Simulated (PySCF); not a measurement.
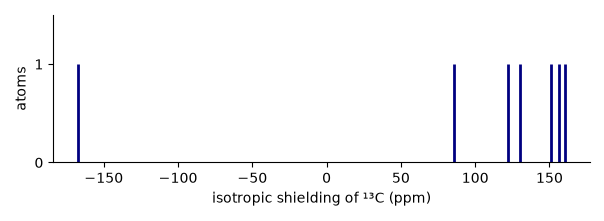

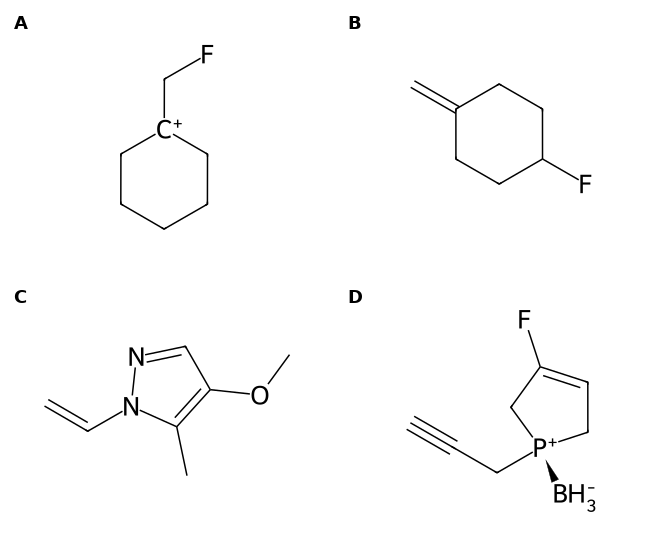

The sticks are computed shieldings of one of the molecules, for one fixed geometry (GFN2-xTB) with near-equal lines merged to their mean. Low shielding means a high chemical shift. Method: GIAO PBE0/pcSseg-1 NMR shielding, non-relativistic, gas phase (PySCF 2.14.0).

**Match the spectrum to a structure.**

A, `FC[C+]1CCCCC1`. Its 7 C atoms give lines at −167.6, 85.9, 122.1, 130.1, 151.1, 156.7, 160.6 ppm.

The geometry is semi-empirical. Around B, P such bond lengths and angles can be off by a tenth of an ångström or more and by several degrees, and values that hang on the shape move with them.

Timing: 4 timed runs behind this (PBE0/pcSseg-1 NMR shielding; inputs of 19 to 21 atoms) took 31 to 53 s of wall time each, on one thread of Arm Neoverse V2. The hosts were shared with other jobs.
